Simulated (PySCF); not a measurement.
```xyz
14
charge 0, multiplicity 1
C     1.8415   -0.0119    0.2593
C     0.4944   -0.7197    0.1550
C    -0.5605    0.1142   -0.5936
C    -1.7610    0.4951    0.2530
F    -0.0003    1.2625   -1.0868
Cl   -1.1458   -0.7868   -2.0444
H     2.2754    0.1351   -0.7263
H     1.7351    0.9605    0.7327
H     2.5224   -0.6166    0.8521
H     0.6331   -1.6737   -0.3542
H     0.1167   -0.9334    1.1559
H    -1.4268    1.0618    1.1190
H    -2.2804   -0.4001    0.5819
H    -2.4444    1.1127   -0.3258
```

Geometry: an image of a reaction path computed with GFN2-xTB, not a minimum.

Describe the molecule in this file.

It has 14 atoms: 4 carbon, 8 hydrogen, 1 chlorine and 1 fluorine (C₄H₈ClF). SMILES: `CC[C@@](C)(F)Cl`. It has no ring. Among its groups: C–F bond, C–Cl bond. Coordination: 4 C tetrahedral.

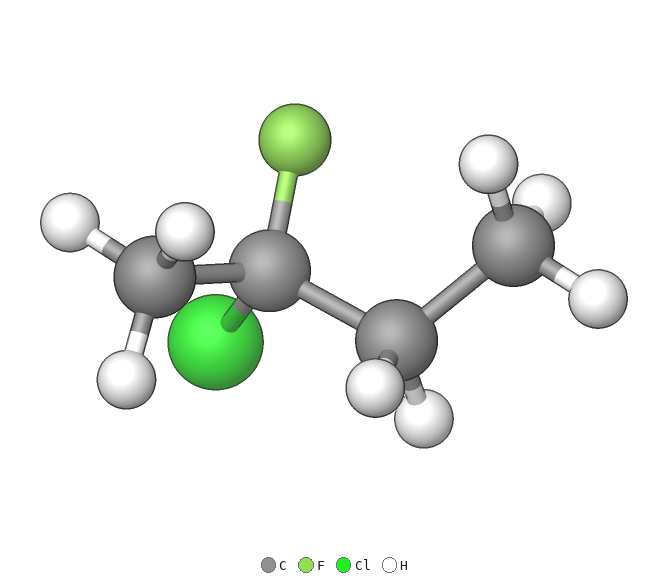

Cost: the PBE0/pcSseg-1 NMR shielding run behind this (14 atoms in its input) took 12 s on one thread of Arm Neoverse V2, with a peak memory of 0.74 GiB. The host was shared with other jobs, which can slow a run.
